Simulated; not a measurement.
# Calculations on AlNH4F2

Part 1: Relaxation

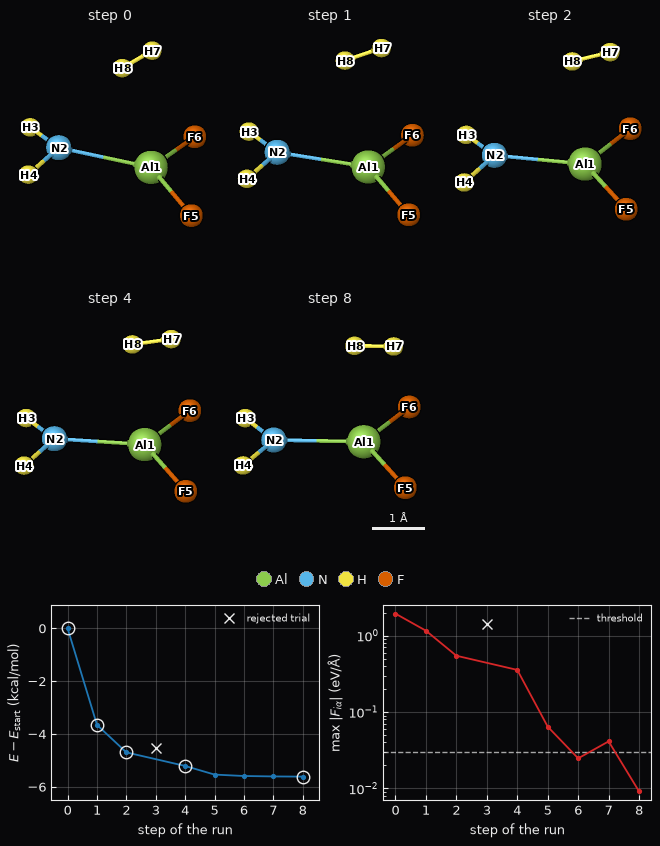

Frames of a relaxation of AlNH4F2, marked on the history of the run. The picture is a ball-and-stick view, seen from a free direction.

The run was meant to prepare an end point of a later path (reaction) calculation, from a guessed geometry; whether the relaxed structure still is that end point isn't judged here.

The calculation used RKS B3LYP/def2-SVP. (no spin polarisation; force threshold 0.03 eV/Å; at most 50 steps)

Describe the path.

Answer. The energy falls by 5.61 kcal/mol in 7 accepted moves (8 points after the start). The largest force component goes from 1.9 to 0.0092 eV/Å. The line search rejected the trial step at point 3 of the run, counted from 0. The atom that moves furthest after the best rigid fit is H7 (0.52 Å). By element the largest moves are H 0.52 Å, F 0.32 Å, Al 0.25 Å, N 0.24 Å. Among the contacts that change: Al1–H7 2.757 → 2.322 Å, Al1–H8 2.398 → 2.255 Å, Al1–N2 1.855 → 1.759 Å, H7–H8 0.723 → 0.765 Å. Among the angles between lasting bonds that change: Al1–N2–H3 122.2° → 124.6°. From step 0 to 1: H7 moves most (0.19 Å), energy −3.65 kcal/mol. From step 1 to 2: H7 moves most (0.19 Å), energy −1.04 kcal/mol. From step 2 to 4: H7 moves most (0.09 Å), energy −0.51 kcal/mol. From step 4 to 8: H7 moves most (0.18 Å), energy −0.40 kcal/mol.

| step | E − E(0), kcal/mol | largest force component, eV/Å | note |
| --- | --- | --- | --- |
| 0 | 0.00 | 1.9392 |  |
| 1 | -3.65 | 1.1601 |  |
| 2 | -4.69 | 0.5456 |  |
| 3 | -4.53 | 1.4377 | rejected |
| 4 | -5.21 | 0.3559 |  |
| 5 | -5.53 | 0.0644 |  |
| 6 | -5.59 | 0.0248 |  |
| 7 | -5.60 | 0.0413 |  |
| 8 | -5.61 | 0.0092 |  |

Limits of the set-up: the start holds two separate molecules, 2.3 Å apart at their closest, whose relative position is a soft coordinate and is computed without a dispersion correction.

Part 2: Relaxation

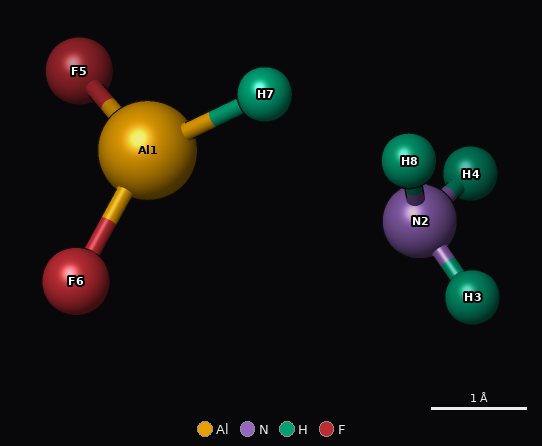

AlNH4F2, before the relaxation. Style: ball-and-stick. Shown from a free direction.

The run was meant to prepare an end point of a later path (reaction) calculation, from a guessed geometry; whether the relaxed structure still is that end point isn't judged here.

These are results of an electronic-structure code, RKS B3LYP/def2-SVP, not measurements.

Input
```yaml
crystal:
  periodic: [false, false, false]
  atoms:
    - { symbol: Al, position_ang: [-0.059085, 0.457532, -0.56514] }
    - { symbol: "N", position_ang: [-0.031517, 0.128891, 2.515467] }
    - { symbol: H, position_ang: [-0.832393, -0.041883, 3.124048] }
    - { symbol: H, position_ang: [0.809725, 0.120794, 3.092624] }
    - { symbol: F, position_ang: [1.41801, -0.045515, -1.133799] }
    - { symbol: F, position_ang: [-1.410912, -0.300435, -1.160785] }
    - { symbol: H, position_ang: [-0.179525, 1.718781, 0.348848] }
    - { symbol: H, position_ang: [-0.129504, 1.085036, 2.115138] }
basis:
  gaussian: { orbitals: def2-SVP }
hamiltonian:
  xc: b3lyp
relax:
  f_tol: 0.03
  max_steps: 50
```

Command:
```bash
dft run input.yaml --threads 1 --pin off --max-ram 2048MiB --backend cpu --events-out ev --progress --plain --runs-dir out
```

Q: Predict the outcome.

A: The largest move after the best rigid fit is that of H3, 0.88 Å. Largest moves by element: H 0.88 Å, F 0.87 Å, Al 0.58 Å, N 0.52 Å. Near-neighbour distances that change, for instance: Al1–N2 3.098 → 2.048 Å, Al1–F5 1.661 → 1.684 Å, N2–H8 1.041 → 1.023 Å, Al1–H7 1.562 → 1.579 Å. New bonds form, among them: Al1–N2 (3.10 → 2.05 Å). Among the angles between lasting bonds that change: F5–Al1–F6 117.6° → 114.6°, F5–Al1–H7 120.9° → 118.2°. After 9 geometry steps the energy has fallen by 128.6 kJ/mol. The largest force component goes from 0.89 to 0.016 eV/Å.

The structure at the end:

```xyz
8

Al   -0.0674    0.5655    0.0012
N    -0.0456    0.3133    2.0331
H    -0.8158   -0.3124    2.2859
H     0.8318   -0.1483    2.2895
F     1.4244   -0.1555   -0.2995
F    -1.3967   -0.4229   -0.3020
H    -0.2140    2.1157   -0.2600
H    -0.1320    1.1678    2.5883
```

After the run, drawn alike:

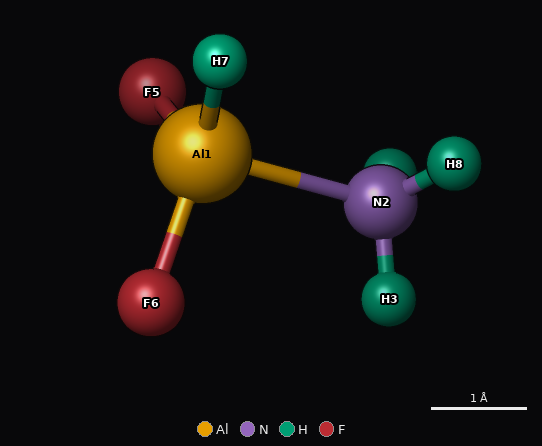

Part 3: Path

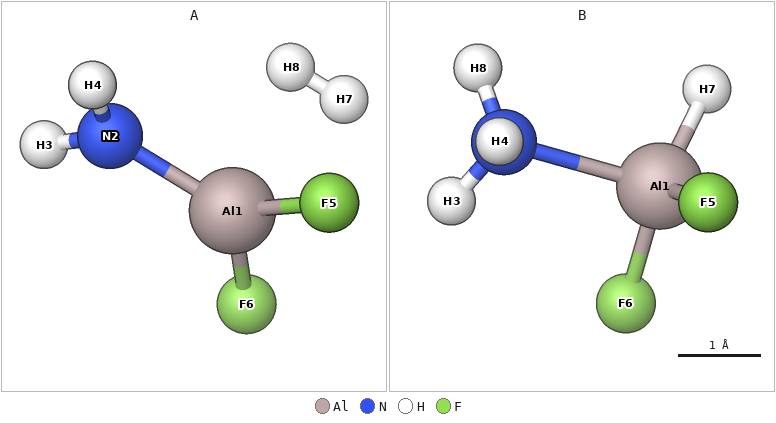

The two relaxed end points of a path for AlNH$_{4}$F$_{2}$, made up at the start of AlNH₂F₂ and H2. Style: ball-and-stick. Shown from a free direction.

Computed with an electronic-structure code, RKS B3LYP/def2-SVP.

Run with 7 movable images; climbing image; force threshold 0.05 eV/Å; iteration limit 60.

Start:
```xyz
8

Al   -0.0072   -0.0043    0.4024
N     0.0266   -0.3656    2.1237
H    -0.7853   -0.6276    2.6733
H     0.8723   -0.4466    2.6788
F     1.4023    0.2160   -0.4470
F    -1.4260   -0.0924   -0.4558
H    -0.2555    2.3022    0.3066
H    -0.2424    2.1414    1.0545
```

End:
```xyz
8

Al   -0.0676    0.5712    0.0022
N    -0.0465    0.3077    2.0327
H    -0.8096   -0.3287    2.2803
H     0.8359   -0.1448    2.2881
F     1.4334   -0.1300   -0.2997
F    -1.3842   -0.4313   -0.3093
H    -0.2323    2.1211   -0.2505
H    -0.1443    1.1579    2.5925
```

Question: Predict the minimum-energy path and its barrier.

Answer: Forward barrier 0.67 eV, backward barrier 1.54 eV, with image 3 at the top; the reaction energy is −0.88 eV. Breaking: H7–H8 (0.77 → 1.01 at the top → 3.00 Å). Forming: Al1–H7 (2.32 → 1.79 at the top → 1.58 Å), N2–H8 (2.74 → 1.43 at the top → 1.02 Å). The band converged in 10 iterations. The largest component of the band force went from 3.7 to 0.037 eV/Å. The climbing image converged on the top of the path. Its vibrational analysis gives one imaginary mode (1183i cm⁻¹), as a transition state must have.

Energies of the converged images:

| image | path (Å) | E (eV) |
| --- | --- | --- |
| 0 | 0.00 | 0.000 |
| 1 | 0.46 | 0.040 |
| 2 | 0.91 | 0.268 |
| 3 | 1.37 | 0.665 |
| 4 | 1.72 | 0.110 |
| 5 | 2.07 | -0.471 |
| 6 | 2.42 | -0.725 |
| 7 | 2.77 | -0.846 |
| 8 | 3.12 | -0.880 |

The geometry at the top of the path:

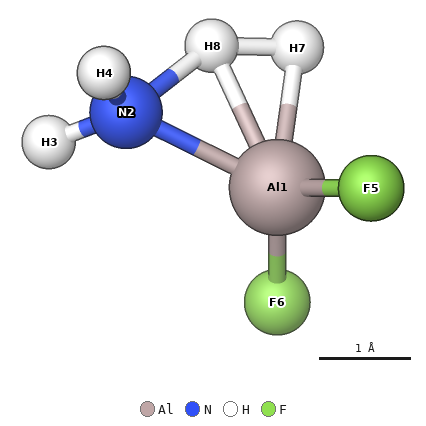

Limits of the set-up: the start holds two separate molecules, 2.3 Å apart at their closest, whose relative position is a soft coordinate and is computed without a dispersion correction.

Wall-clock times: B3LYP/def2-SVP relaxation (2 runs, 8 atoms), 26 to 30 s each; B3LYP/def2-SVP vibrational analysis, 86 s; B3LYP/def2-SVP path search (8 atoms), 3.2 min. They ran on one thread of Arm Neoverse V1. Each time covers all that its run computed. The hosts were shared with other jobs. The program was a development build.
